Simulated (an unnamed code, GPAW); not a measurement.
# STM contrast on a 8-layer slab of Pt(111)

Aim: Tersoff-Hamann images of a 8-layer slab of Pt(111) at several biases.

Calculated with GPAW 26.7.0 and the unnamed code; unnamed-code plane waves; slab in vacuum with a dipole correction, relaxation; PAW set soft_1, in the first sound run; inputs show where later runs differ.

**1. Set-up**

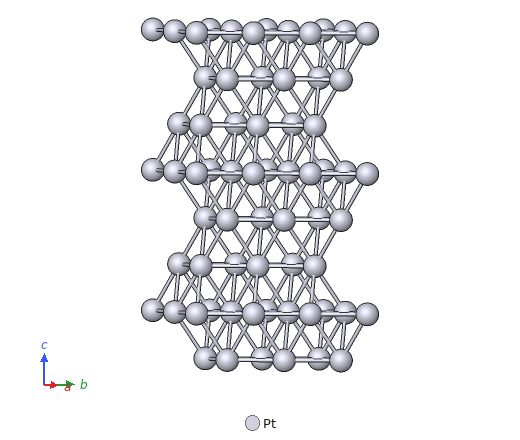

Start, viewed from the side, with the c axis up; platinum light grey. 2×3×1 cells are drawn. Some periodic images of atoms are drawn too.

The cell holds 8 atoms: 8 Pt. Its edges and angles: a = 2.772 Å, b = 2.772 Å, c = 31.842 Å, α = 90.0°, β = 90.0°, γ = 60.0°. Vacuum lies along c.

**2. Relaxing the atoms**

Forces are removed first; all later runs use this geometry. The lowest 4 atoms are held at bulk positions and keep their forces.

File input.yaml:

```yaml
crystal:
  lattice:
    - [2.7718585823, 0.0, 0.0]
    - [1.3859292911, 2.4004999479, 0.0]
    - [0.0, 0.0, 31.8424913866]
  atoms:
    - { symbol: Pt, position: [0.6666666667, 0.6666666667, 0.2512366229] }
    - { symbol: Pt, position: [0.0, 0.0, 0.3223118735] }
    - { symbol: Pt, position: [0.3333333333, 0.3333333333, 0.3933871241] }
    - { symbol: Pt, position: [0.6666666667, 0.6666666667, 0.4644623747] }
    - { symbol: Pt, position: [0.0, 0.0, 0.5355376253] }
    - { symbol: Pt, position: [0.3333333333, 0.3333333333, 0.6066128759] }
    - { symbol: Pt, position: [0.6666666667, 0.6666666667, 0.6776881265] }
    - { symbol: Pt, position: [0.0, 0.0, 0.7487633771] }
kpoints:
  mp_grid: { grid: [13, 13, 1] }
hamiltonian:
  xc: pbe
  pseudopotentials: { kind: paw, paw: { folder: soft_1 } }
scf:
  occupations: { method: fermi_dirac, width: 0.1 }
efield:
  axis: 3
  dipole_correction: true
  ramp_width: 0.05
relax:
  f_tol: 0.02
  max_steps: 60
  constraints: [{ sites: [0, 1, 2, 3] }]
output:
  write_potential: true
  write_density: true
  volumetric_format: npy
```

On the command line:

```bash
> dft run input.yaml --threads 4 --pin off --max-ram 8192MiB --backend cpu --events-out ev --progress --plain --runs-dir out
```

Numbers of over 12 decimals in the logs are rounded to 6 here.

The log of the run:

```text
Engine: dft, aarch64-unknown-linux-gnu
Pseudopotentials: kind: paw
Pseudopotential: Pt, paw, valence charge 18, recommended cutoff 420 eV (normal), soft_1/Pt.paw
Functional definition: PBE
  parameter kappa = 0.804
  parameter beta = 0.066725
  exchange = pbe_x(kappa = kappa, mu = beta*pi^2/3)
  correlation = pbe_c(beta = beta)
Crystal: 8 atoms, lattice volume = 211.875 Å³
Basis set: ecut = 420 eV, 4151 PW (Γ), exchange–correlation on 40×40×432 points (8 copies of the dense FFT grid, shifted against one another)
Bands: 87, of which v1, the nominal top of the filled ones, is band 72 counted from 1 (71 counted from 0)
Symmetry: 6 space group operations
k-points: 21 of 169 (time reversal used)
Non-local potential: Pt, projectors of the file, l = 0: 3, l = 1: 2, l = 2: 2, l = 3: 1
PAW form: soft (Blöchl's): semilocal exchange-correlation on the pseudo side does not see the compensation charge
PAW one-centre angular grid: Pt, 590 points (default); XC on 64 Gauss nodes
Initial density: superposition of atomic densities (neutral atoms: chi_scale 0, normalization atom)
Initial wavefunctions: pseudopotential atomic-orbital guess
Functional: x = pbe(κ = 0.804, μ = 0.219515), c = pbe(β = 0.066725)
SCF iter   1: F=—  HF=-100199.286450 eV  |F-HF|=—  |Δ(HF+E_count)|=         —  Δρ=6.70e-2  dr2=1.76e1  ethr=3.10e-3  p=0.000 e·Å  D=1.34e-13 V/Å  ΔV_dip=-0.00 eV  dr2_dipole=3.32e-6  V_vac-E_F(+/−)=4.58/4.58 eV  ⟨swp⟩=7.0  Hψ=7132  notcnv=0  defer=22
efield: sawtooth ramp at fractional position 0.9750 (placed from the atoms, in the widest stretch of the axis that holds none; the zero of the levels goes with the place), width 0.0500; the density the first Hamiltonian is built on has a dipole p = 0.000 e·Å; the dipole correction subtracts the counter field D = 1.34e-13 V/Å, which shifts the + side's vacuum level by -0.00 eV against the − side's; the planar-averaged density in the ramp window peaks in size at 8.2e-6 e/Å³
preconditioner: auto → LDOS  [metal: Δε(μ)=0.004 eV  Ē_g=7.932 eV  σ=0.100 eV  W_gap=0.01  n_scr=24 (ndim 8)  ℏωp=22.8 eV  f_vac=0.402  D(μ)=14.11/eV (n_scr^D=172)  β→1.0]
SCF iter   2: F=—  HF=-100198.662387 eV  |F-HF|=—  |Δ(HF+E_count)|=   6.24e-1  Δρ=5.54e-2  dr2=7.57e0  ethr=3.10e-3  p=0.000 e·Å  D=3.03e-4 V/Å  ΔV_dip=-0.01 eV  dr2_dipole=1.13e-3  V_vac-E_F(+/−)=5.65/5.66 eV  ⟨swp⟩=3.0  Hψ=4504  notcnv=0  defer=69
SCF iter   3: F=—  HF=-100196.649544 eV  |F-HF|=—  |Δ(HF+E_count)|=    2.01e0  Δρ=1.03e-2  dr2=6.46e-1  ethr=3.10e-3  p=-0.000 e·Å  D=-2.04e-4 V/Å  ΔV_dip=0.01 eV  dr2_dipole=2.14e-4  V_vac-E_F(+/−)=5.66/5.65 eV  ⟨swp⟩=2.0  Hψ=3538  notcnv=0  defer=78
SCF iter   4: F=—  HF=-100196.578422 eV  |F-HF|=—  |Δ(HF+E_count)|=   7.11e-2  Δρ=2.87e-3  dr2=7.70e-2  ethr=4.48e-4  p=0.000 e·Å  D=1.61e-5 V/Å  ΔV_dip=-0.00 eV  dr2_dipole=1.17e-4  V_vac-E_F(+/−)=5.59/5.59 eV  ⟨swp⟩=3.2  Hψ=3223  notcnv=0  defer=78
SCF iter   5: F=—  HF=-100196.567972 eV  |F-HF|=—  |Δ(HF+E_count)|=   1.05e-2  Δρ=1.10e-3  dr2=8.38e-3  ethr=5.35e-5  p=-0.000 e·Å  D=-3.74e-5 V/Å  ΔV_dip=0.00 eV  dr2_dipole=5.10e-5  V_vac-E_F(+/−)=5.67/5.67 eV  ⟨swp⟩=2.2  Hψ=2689  notcnv=0  defer=78
SCF iter   6: F=—  HF=-100196.567909 eV  |F-HF|=—  |Δ(HF+E_count)|=   6.26e-5  Δρ=4.95e-4  dr2=1.96e-3  ethr=5.82e-6  p=0.000 e·Å  D=7.33e-6 V/Å  ΔV_dip=-0.00 eV  dr2_dipole=4.56e-6  V_vac-E_F(+/−)=5.65/5.65 eV  ⟨swp⟩=2.0  Hψ=2711  notcnv=0  defer=78
SCF iter   7: F=—  HF=-100196.567797 eV  |F-HF|=—  |Δ(HF+E_count)|=   1.12e-4  Δρ=2.37e-4  dr2=3.94e-4  ethr=1.36e-6  p=0.000 e·Å  D=6.68e-7 V/Å  ΔV_dip=-0.00 eV  dr2_dipole=4.06e-7  V_vac-E_F(+/−)=5.64/5.64 eV  ⟨swp⟩=2.0  Hψ=2214  notcnv=0  defer=78
SCF iter   8: F=—  HF=-100196.567793 eV  |F-HF|=—  |Δ(HF+E_count)|=   4.52e-6  Δρ=8.08e-5  dr2=3.37e-5  ethr=2.74e-7  p=0.000 e·Å  D=8.35e-7 V/Å  ΔV_dip=-0.00 eV  dr2_dipole=7.78e-7  V_vac-E_F(+/−)=5.65/5.65 eV  ⟨swp⟩=2.1  Hψ=2370  notcnv=0  defer=78
SCF iter   9: F=-100196.567789 eV  HF=-100196.567791 eV  |F-HF|=2.66e-6  |Δ(HF+E_count)|=   1.27e-6  Δρ=3.29e-5  dr2=3.69e-6  ethr=6.94e-9  p=0.000 e·Å  D=1.79e-6 V/Å  ΔV_dip=-0.00 eV  dr2_dipole=1.55e-7  V_vac-E_F(+/−)=5.65/5.65 eV  ⟨swp⟩=12.7  Hψ=15976  notcnv=0
SCF 1 converged in 9 iterations: F = -100196.567789 eV  dr2 = 3.69e-6
  greatest PAW one-centre occupation: 1.000 electrons in one spin orbital (limit 2), on the Pt atom at site 5 (counted from 0), in its partial waves of l = 0
relax step   1: F+E_penalty+E_count = -100196.56778875 eV  Δ(F+E_penalty+E_count) = +0.000e0 eV  max|allowed force component| = 5.622e-1 eV/Å  Δτ_max = 0.0000 Å  (9 SCF iters, dr2 threshold 1.00e-5 eV, accepted)
Initial density: handed on by an earlier stage of this run
Initial wavefunctions: those handed on with the density
iter 1 solved again at ethr=8.58e-4 eV; its pass at ethr=3.10e-3 eV (dr2=1.24e0 eV) is discarded
SCF iter   1: F=—  HF=-100196.649252 eV  |F-HF|=—  |Δ(HF+E_count)|=         —  Δρ=9.58e-3  dr2=1.35e0  ethr=8.58e-4  p=0.000 e·Å  D=2.25e-6 V/Å  ΔV_dip=-0.00 eV  dr2_dipole=1.02e0  V_vac-E_F(+/−)=5.66/5.66 eV  ⟨swp⟩=1.3  Hψ=6624  notcnv=0  defer=73
efield: sawtooth ramp at fractional position 0.9750 (handed on by an earlier solve), width 0.0500; the density the first Hamiltonian is built on has a dipole p = 0.000 e·Å; the dipole correction subtracts the counter field D = 2.25e-6 V/Å, which shifts the + side's vacuum level by -0.00 eV against the − side's; the planar-averaged density in the ramp window peaks in size at 7.7e-6 e/Å³
eigensolver tolerance schedule calibrated: the retry pair's looser diagonalisation under-reported the residual by θ = 0.08 (0.15/decade); ethr = c·dr2/N_el runs at the constant in force after the calibration composes with the one it found (an armed cap, an earlier calibration), c = 4.3e-2
preconditioner: auto → LDOS  [metal: Δε(μ)=0.005 eV  Ē_g=8.006 eV  σ=0.100 eV  W_gap=0.01  n_scr=24 (ndim 8)  ℏωp=22.8 eV  f_vac=0.395  D(μ)=14.91/eV (n_scr^D=186)  β→1.0]
SCF iter   2: F=—  HF=-100196.635280 eV  |F-HF|=—  |Δ(HF+E_count)|=   1.40e-2  Δρ=4.50e-3  dr2=1.40e-1  ethr=4.05e-4  p=0.003 e·Å  D=2.44e-3 V/Å  ΔV_dip=-0.08 eV  dr2_dipole=8.57e-5  V_vac-E_F(+/−)=5.57/5.65 eV  ⟨swp⟩=2.3  Hψ=2934  notcnv=0  defer=73
SCF iter   3: F=—  HF=-100196.617216 eV  |F-HF|=—  |Δ(HF+E_count)|=   1.81e-2  Δρ=2.17e-3  dr2=3.19e-2  ethr=4.20e-5  p=-0.004 e·Å  D=-3.63e-3 V/Å  ΔV_dip=0.12 eV  dr2_dipole=2.98e-3  V_vac-E_F(+/−)=5.77/5.65 eV  ⟨swp⟩=3.0  Hψ=3387  notcnv=0  defer=73
[...]
SCF iter   5: F=—  HF=-100196.626940 eV  |F-HF|=—  |Δ(HF+E_count)|=   2.22e-5  Δρ=7.95e-5  dr2=6.19e-5  ethr=2.90e-7  p=-0.002 e·Å  D=-1.59e-3 V/Å  ΔV_dip=0.05 eV  dr2_dipole=8.96e-6  V_vac-E_F(+/−)=5.70/5.65 eV  ⟨swp⟩=2.2  Hψ=2427  notcnv=0  defer=75
SCF iter   6: F=—  HF=-100196.626940 eV  |F-HF|=—  |Δ(HF+E_count)|=   7.75e-7  Δρ=3.87e-5  dr2=1.47e-5  ethr=4.30e-8  p=-0.002 e·Å  D=-1.59e-3 V/Å  ΔV_dip=0.05 eV  dr2_dipole=3.86e-7  V_vac-E_F(+/−)=5.70/5.65 eV  ⟨swp⟩=2.1  Hψ=2594  notcnv=0  defer=75
SCF iter   7: F=-100196.626938 eV  HF=-100196.626939 eV  |F-HF|=1.45e-6  |Δ(HF+E_count)|=   1.24e-6  Δρ=1.71e-5  dr2=1.71e-6  ethr=4.85e-9  p=-0.002 e·Å  D=-1.61e-3 V/Å  ΔV_dip=0.05 eV  dr2_dipole=8.70e-9  V_vac-E_F(+/−)=5.70/5.65 eV  ⟨swp⟩=12.4  Hψ=15545  notcnv=0
SCF 3 converged in 7 iterations: F = -100196.626938 eV  dr2 = 1.71e-6
relax step   3: F+E_penalty+E_count = -100196.62693779 eV  Δ(F+E_penalty+E_count) = -1.431e-2 eV  max|allowed force component| = 2.243e-2 eV/Å  Δτ_max = 0.0939 Å  (7 SCF iters, dr2 threshold 6.98e-6 eV, accepted)
SCF iter   1: F=—  HF=-100196.627226 eV  |F-HF|=—  |Δ(HF+E_count)|=         —  Δρ=1.06e-3  dr2=5.99e-3  ethr=2.26e-5  p=-0.002 e·Å  D=-1.61e-3 V/Å  ΔV_dip=0.05 eV  dr2_dipole=3.31e-3  V_vac-E_F(+/−)=5.70/5.65 eV  ⟨swp⟩=2.9  Hψ=3515  notcnv=0  defer=76
efield: sawtooth ramp at fractional position 0.9750 (handed on by an earlier solve), width 0.0500; the density the first Hamiltonian is built on has a dipole p = -0.002 e·Å; the dipole correction subtracts the counter field D = -1.61e-3 V/Å, which shifts the + side's vacuum level by +0.05 eV against the − side's; the planar-averaged density in the ramp window peaks in size at 1.1e-5 e/Å³
preconditioner: auto → LDOS  [metal: Δε(μ)=0.005 eV  Ē_g=7.981 eV  σ=0.100 eV  W_gap=0.01  n_scr=24 (ndim 8)  ℏωp=22.8 eV  f_vac=0.392  D(μ)=15.13/eV (n_scr^D=186)  β→1.0]
SCF iter   2: F=—  HF=-100196.627017 eV  |F-HF|=—  |Δ(HF+E_count)|=   2.09e-4  Δρ=4.86e-4  dr2=1.20e-3  ethr=4.16e-6  p=-0.001 e·Å  D=-1.17e-3 V/Å  ΔV_dip=0.04 eV  dr2_dipole=2.18e-4  V_vac-E_F(+/−)=5.68/5.65 eV  ⟨swp⟩=2.0  Hψ=3018  notcnv=0  defer=76
SCF iter   3: F=—  HF=-100196.626818 eV  |F-HF|=—  |Δ(HF+E_count)|=   1.99e-4  Δρ=2.32e-4  dr2=2.52e-4  ethr=8.31e-7  p=-0.002 e·Å  D=-1.90e-3 V/Å  ΔV_dip=0.06 eV  dr2_dipole=5.62e-6  V_vac-E_F(+/−)=5.71/5.65 eV  ⟨swp⟩=3.0  Hψ=3032  notcnv=0  defer=76
SCF iter   4: F=—  HF=-100196.626775 eV  |F-HF|=—  |Δ(HF+E_count)|=   4.27e-5  Δρ=6.01e-5  dr2=1.57e-5  ethr=1.75e-7  p=-0.002 e·Å  D=-1.67e-3 V/Å  ΔV_dip=0.05 eV  dr2_dipole=1.87e-6  V_vac-E_F(+/−)=5.70/5.65 eV  ⟨swp⟩=2.3  Hψ=2687  notcnv=0  defer=76
SCF iter   5: F=—  HF=-100196.627183 eV  |F-HF|=—  |Δ(HF+E_count)|=   4.08e-4  Δρ=1.93e-5  dr2=3.36e-6  ethr=1.09e-8  p=-0.002 e·Å  D=-1.65e-3 V/Å  ΔV_dip=0.05 eV  dr2_dipole=2.61e-7  V_vac-E_F(+/−)=5.70/5.65 eV  ⟨swp⟩=2.1  Hψ=2713  notcnv=0  defer=76
SCF iter   6: F=—  HF=-100196.627183 eV  |F-HF|=—  |Δ(HF+E_count)|=   2.77e-8  Δρ=1.21e-5  dr2=1.33e-6  ethr=2.34e-9  p=-0.002 e·Å  D=-1.65e-3 V/Å  ΔV_dip=0.05 eV  dr2_dipole=5.94e-9  V_vac-E_F(+/−)=5.70/5.65 eV  ⟨swp⟩=2.0  Hψ=2531  notcnv=0  defer=76
SCF iter   7: F=—  HF=-100196.627183 eV  |F-HF|=—  |Δ(HF+E_count)|=   6.20e-9  Δρ=3.76e-6  dr2=1.49e-7  ethr=9.23e-10  p=-0.002 e·Å  D=-1.65e-3 V/Å  ΔV_dip=0.05 eV  dr2_dipole=2.52e-9  V_vac-E_F(+/−)=5.70/5.65 eV  ⟨swp⟩=2.0  Hψ=2252  notcnv=0  defer=76
SCF iter   8: F=-100196.627183 eV  HF=-100196.627183 eV  |F-HF|=7.93e-9  |Δ(HF+E_count)|=   9.55e-9  Δρ=1.38e-6  dr2=6.54e-9  ethr=6.94e-11  p=-0.002 e·Å  D=-1.65e-3 V/Å  ΔV_dip=0.05 eV  dr2_dipole=1.16e-9  V_vac-E_F(+/−)=5.70/5.65 eV  ⟨swp⟩=10.1  Hψ=12982  notcnv=0
SCF 4 converged in 8 iterations: F = -100196.627183 eV  dr2 = 6.54e-9
relax step   4: F+E_penalty+E_count = -100196.62718315 eV  Δ(F+E_penalty+E_count) = -2.454e-4 eV  max|allowed force component| = 2.554e-3 eV/Å  Δτ_max = 0.0146 Å  (8 SCF iters, accepted)
NSCF: frozen V_eff on 21 k-points
the band table was solved once a step of the walk had ended and its energy, with any forces and stress, was formed, with the checks that follow a solve (9388 applications of the Hamiltonian). They found nothing against the state; the energy, forces and stress were not computed again (output.eigenvalues in the input reference)
WARN: The output density's exchange-correlation potential varies sharply where the density is thin. Do not read a vacuum level from v_tot or v_xc, or from such a field of the output density. On a cell that repeats whose density bears no net charge and no dipole along the vacuum's axis use v_es (v_loc + v_h of the components); under efield.dipole_correction with no amplitude use v_es + v_field, which holds any externa [...]
SCF converged after 8 iterations
Free energy (F): -100196.627183 eV
Harris-Foulkes:  -100196.627183 eV  (|F-HF|=7.93e-9)
Internal energy: -100196.150298 eV  (E = F + TS)
E sigma→0 (E₀):  -100196.388741 eV
Entropy (-TS):   -0.476885 eV (-59.611 meV/atom)
Fermi energy:    10.839072 eV
Dipole field:    D = -0.001693 V/Å  (p = -0.001983 e·Å, saw-weighted, corrected)
Work function:   Φ+ = 5.7007 eV   Φ− = 5.6468 eV
Levels:          The Fermi level and band energies are counted from a zero that moves with the ramp; work functions are not
--- Per-component energies (eV) ---
  E_band       = -2806.270302
  E_kinetic    = 4771.343992
  E_local      = -281534.792080  (includes V_loc(G=0)·N_el)
  E_nonlocal   = 1630.585742
  E_hartree    = 138516.922338
  E_xc         = -1856.178273
  E_vxc        = -2167.647563  (∫ρ·V_xc dr)
  E_paw        = -75870.494564  (= ΣΔE_a)
  E_vpaw       = -2539.638488  (= ΣTr[D̂ρ^β])
  E_aug_tail   = 0.009085  (compensation charges beyond the density's cutoff)
  E_efield     = 0.000002  (sawtooth field / dipole correction)
  E_vefield    = 0.019917  (∫n·V_field dr)
  E_ewald      = 114146.453460
  E_smearing   = -0.476885  (= −TS)
  E_closure    = -0.000000  (closes the sum)
  Σ components = -100196.627183   (vs F -100196.627183, Δ=0.00e0)
--- Forces (eV/Å), atoms counted from 1 ---
  atom   1  Pt    -0.00000000     0.00000000    -0.56061975
  atom   2  Pt     0.00000000    -0.00000000     0.19616752
  atom   3  Pt    -0.00000000    -0.00000000    -0.02129379
  atom   4  Pt     0.00000000    -0.00000000     0.38218903
  atom   5  Pt     0.00000000    -0.00000000     0.00255358
  atom   6  Pt     0.00000000     0.00000000    -0.00176132
  atom   7  Pt    -0.00000000    -0.00000000     0.00102288
  atom   8  Pt    -0.00000000     0.00000000     0.00175538
  max |Σ_I F_I| component: 1.35e-5 eV/Å
--- Band table (eV; the first three rows and the last of 21) ---
  k-point 0: bands = [... 68 lower, 9.3523, 9.5972, 9.5972, 9.9698, 9.9698, 10.3566, 10.3566, 10.6916, ... 11 higher]
  k-point 1: bands = [... 68 lower, 9.3927, 9.6132, 9.6408, 9.8344, 9.9760, 9.9866, 10.3621, 10.4276, ... 11 higher]
  k-point 2: bands = [... 68 lower, 9.2624, 9.3895, 9.6370, 9.6770, 9.9829, 10.2801, 10.3691, 10.7167, ... 11 higher]
  k-point 20: bands = [... 68 lower, 10.5842, 10.6155, 10.6811, 10.8326, 14.6013, 14.9861, 15.5724, 15.9173, ... 11 higher]
--- Relaxed structure (4 steps of the walk, 4 accepted, 0 SCFs on fresh bases) ---
  F+E_penalty+E_count = -100196.62718315 eV   max|allowed force component| = 2.554e-3 eV/Å
  atoms:
    - { symbol: Pt, position: [0.666667, 0.666667, 0.2512366229] }
    - { symbol: Pt, position: [0.0, 0.0, 0.3223118735] }
    - { symbol: Pt, position: [0.333333, 0.333333, 0.393387] }
    - { symbol: Pt, position: [0.666667, 0.666667, 0.4644623747] }
    - { symbol: Pt, position: [1.0375642576069325e-18, -5.187821288034642e-19, 0.537651] }
    - { symbol: Pt, position: [0.333333, 0.333333, 0.610638] }
    - { symbol: Pt, position: [0.666667, 0.666667, 0.683543] }
    - { symbol: Pt, position: [4.18370435389343e-18, -2.0918521769467145e-18, 0.757286] }
```

Run time: 44 s. Hardware: 4 threads of Arm Neoverse V1, shared host; peak memory 0.81 GiB.

Relaxation path:

| step | energy less that of the first step (eV) | largest force component (eV/Å) |
| --- | --- | --- |
| 1 | 0.0000 | 0.5622 |
| 2 | -0.0448 | 0.3342 |
| 3 | -0.0591 | 0.0224 |
| 4 | -0.0594 | 0.0026 |

Forces are held to the 6 operations that the run works with; a distortion that breaks them can't arise in this run.

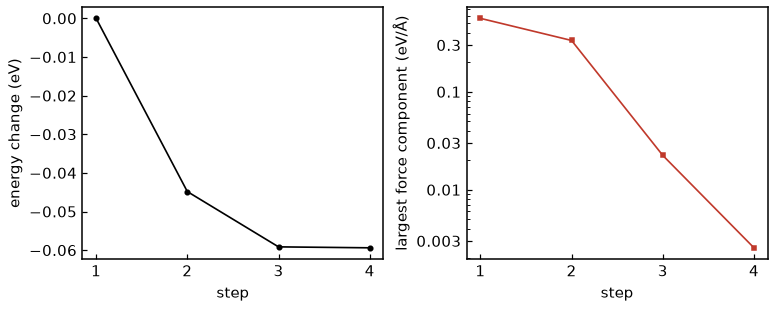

Energy and largest force along the relaxation.

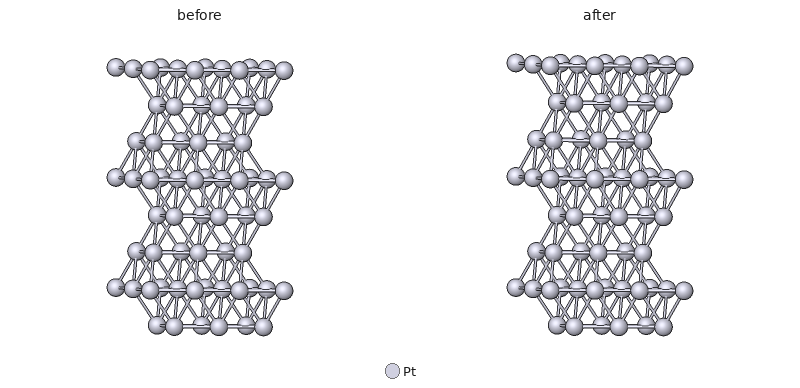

The structure before and after the relaxation, drawn at the same scale.

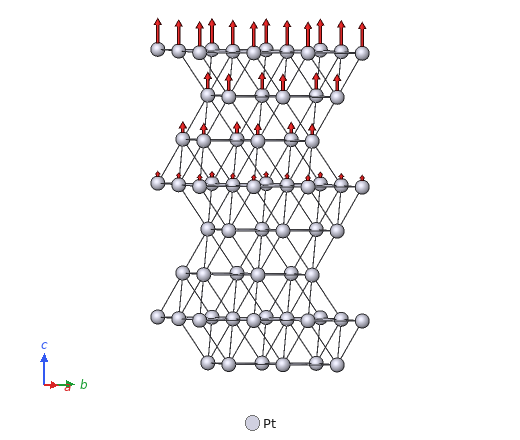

Displacements in the relaxation, exaggerated; the longest in the cell stands for 0.27 Å. 2×3×1 cells are drawn. Some periodic images of atoms are drawn too.

The atoms that moved most (Å):

| atom | dx | dy | dz | length |
| --- | --- | --- | --- | --- |
| Pt8 | 0.000 | 0.000 | 0.271 | 0.271 |
| Pt7 | 0.000 | 0.000 | 0.186 | 0.186 |
| Pt6 | 0.000 | 0.000 | 0.128 | 0.128 |
| Pt5 | 0.000 | 0.000 | 0.067 | 0.067 |

The relaxed structure:

```cif
data_structure
_symmetry_space_group_name_H-M 'P 1'
_symmetry_Int_Tables_number 1
_cell_length_a 2.7719
_cell_length_b 2.7719
_cell_length_c 31.8425
_cell_angle_alpha 90.000
_cell_angle_beta 90.000
_cell_angle_gamma 60.000
_cell_volume 211.88
loop_
_atom_site_label
_atom_site_type_symbol
_atom_site_fract_x
_atom_site_fract_y
_atom_site_fract_z
_atom_site_occupancy
Pt1 Pt 0.66667 0.66667 0.25124 1
Pt2 Pt 0.00000 0.00000 0.32231 1
Pt3 Pt 0.33333 0.33333 0.39339 1
Pt4 Pt 0.66667 0.66667 0.46446 1
Pt5 Pt 0.00000 0.00000 0.53765 1
Pt6 Pt 0.33333 0.33333 0.61064 1
Pt7 Pt 0.66667 0.66667 0.68354 1
Pt8 Pt 0.00000 0.00000 0.75729 1
```

Numbers from this step:

```yaml
free_energy: -100196.6272 eV
smearing_term_ts: 0.4769 eV
symmetry_operations: 6
upper_work_function: 5.701 eV
lower_work_function: 5.647 eV
dipole_along_the_normal: -0.001983 e·Å
dipole_field: -0.001693 V/Å
vacuum_level_above: 16.54 eV
vacuum_level_below: 16.49 eV
```

The electrostatic potential energy of an electron (with the applied field's), less the Fermi level, planar mean oscillates, so the rows of the table below give means over windows of 2.36 Å about each position, cut where the curve ends. Its maxima inside the range that stand out by 2 % of the span (Å: eV): 9.1: -0.332, 11.4: -0.609, 13.7: -0.620, 15.9: 0.0406, 18.3: 0.0467, 20.6: 0.0180, 23.0: 0.440. Its minima: 8.0: -23.3, 10.3: -23.5, 12.5: -23.6, 14.7: -23.5, 17.1: -23.5, 19.5: -23.5, 21.8: -23.4, 24.2: -23.1.

Table of electrostatic potential energy of an electron (with the applied field's), less the Fermi level, planar mean by z; means over each step:

| z (Å) | electrostatic potential energy of an electron (with the applied field's), less the Fermi level, planar mean (eV) |
| --- | --- |
| 1.18 | 5.65 |
| 3.54 | 5.65 |
| 5.90 | 4.76 |
| 8.26 | -11.4 |
| 10.62 | -11.9 |
| 12.98 | -12.0 |
| 15.34 | -11.7 |
| 17.70 | -11.7 |
| 20.06 | -11.7 |
| 22.42 | -11.4 |
| 24.78 | -8.32 |
| 27.14 | 5.64 |
| 29.50 | 5.70 |

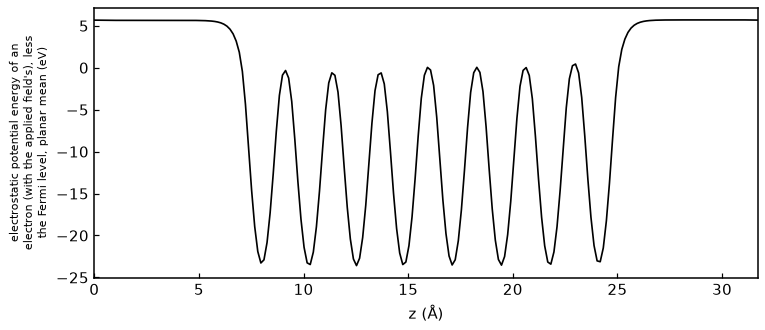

Electrostatic potential energy of an electron (with the applied field's), less the Fermi level, planar mean against z.

(Continued in part 2 of 3.)

[Logs are printed without paths, hosts, clocks, repeated set-up lines and the standing remarks that a program may print on its own settings, such as how far it seeks lower states.]

[Hosts, paths, dates, database ids (printed as entryN), source tags and the programs' standing remarks are cut or masked in the printed files.]
